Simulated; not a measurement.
CH6O2SSi

```xyz
11

Si   -0.4022    0.0939    0.2755
S     1.0294    1.5173    1.0494
C     0.6563   -0.8357   -0.9339
H     1.5958   -0.3035   -0.8375
O    -1.6585    0.8121   -0.5165
O    -1.0294   -0.7320    1.5666
H     1.3896    1.9681   -0.1756
H     0.2857   -0.7850   -1.9604
H     0.8126   -1.8853   -0.6651
H    -2.2573    1.3390    0.0343
H    -0.4219   -1.1889    2.1634
```

Not at a stationary point (largest force 0.7 eV/Å).

Computed with RKS B3LYP-D4/6-31G* in the program.

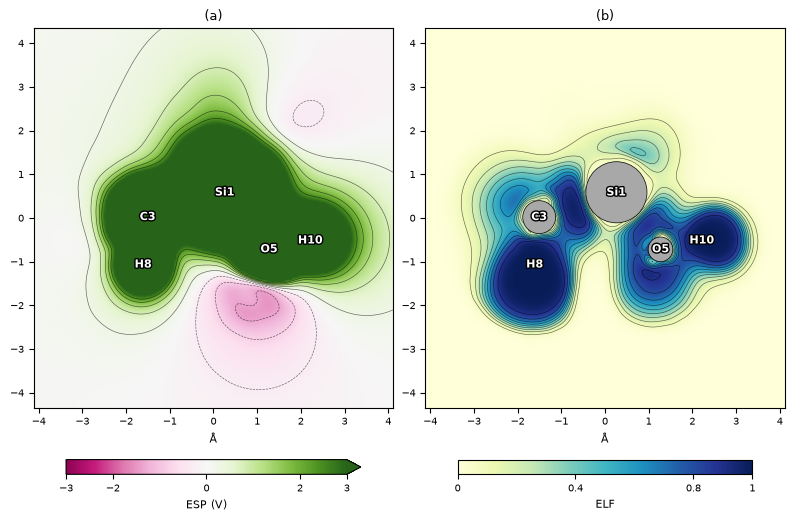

Figure 1. (a) electrostatic potential; (b) electron localisation function on the plane of atoms C3, Si1 and O5. Grey discs cover the atomic cores in the ELF map.

### Read the bonding off the picture.

The section cuts through Si, C, O and H sites.
Si–O (1.65 Å): the ELF peaks at about 0.85 between the atoms; a polar covalent bond.
C–Si (1.86 Å): the ELF peaks at about 0.95 between the atoms; localised, covalent bonding.
O–H (0.97 Å): the ELF climbs to about 1 towards the hydrogen, as it does in any bond to H (an ordinary covalent bond to hydrogen).
C–H (1.09 Å): the ELF climbs to about 1 towards the hydrogen (an ordinary covalent bond to hydrogen).
The ELF also peaks beside O5, away from the bonds: lone-pair regions.
In this plane, outside the dense part of the molecule, the potential is most negative (−1.5 V) near O5.

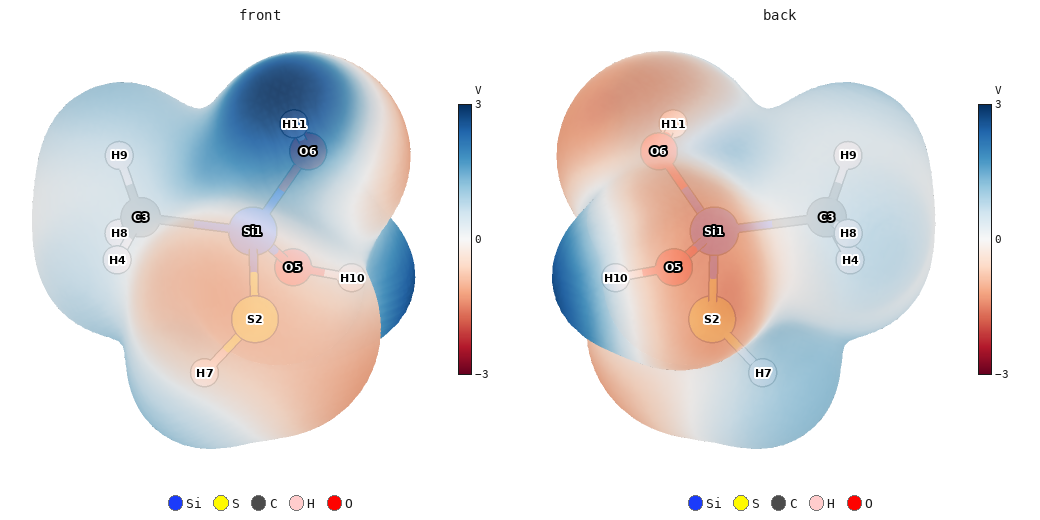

Figure 2. The electrostatic potential painted on the density surface at 0.002 e/bohr³, seen from the front and from behind; the colour scale runs from red (negative) to blue (positive).

### Which sites attract a positive test charge, and which a negative one?

A positive charge is drawn to the negative regions and a negative charge to the positive ones. The most negative region (about −1.4 V, or −32 kcal/mol for a unit charge) lies over O5 and O6, the most positive (about +2.8 V, or +65 kcal/mol for a unit charge) over H11.

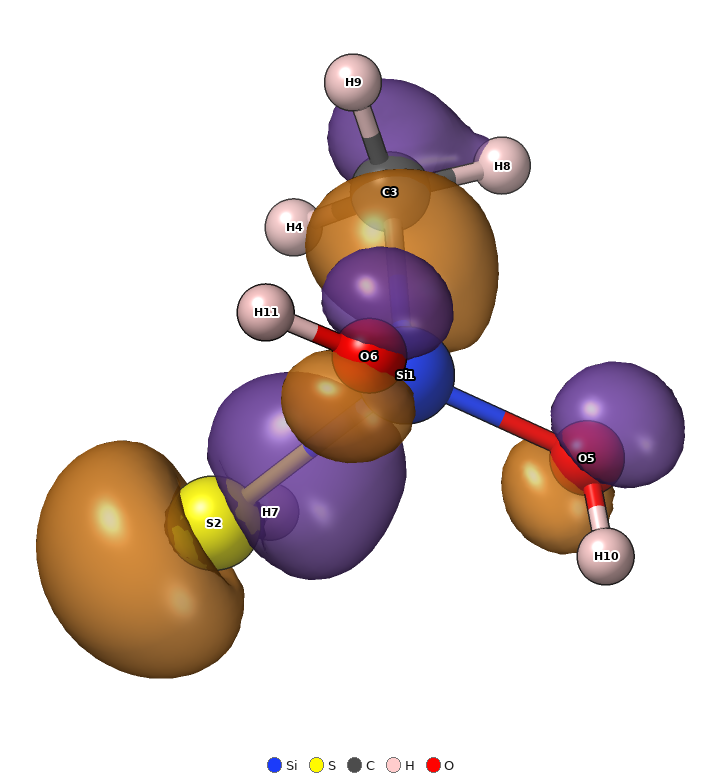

Figure 3. The HOMO−1 at ±0.15 Å⁻³ᐟ² (orange and purple are the two phases), seen at an oblique angle.

### Describe this orbital and give its energy.

By Hirshfeld shares it lies mainly on S2 (about 45 %), C3 (about 15 %), Si1 (about 15 %), O6 (about 10 %) and O5 (about 10 %). Its energy is −7.91 eV.

Cost: the B3LYP-D4/6-31G* relaxation behind this (11 atoms in its input) took 21 s on 2 threads of Intel Xeon Platinum 8488C (Sapphire Rapids), with a peak memory of 0.22 GiB. Command: `dft run input.yaml --threads 2 --pin off --max-ram 3072MiB --backend cpu --events-out ev --progress --plain --runs-dir out`. The host was shared, so the time is rough. The program was a development build.
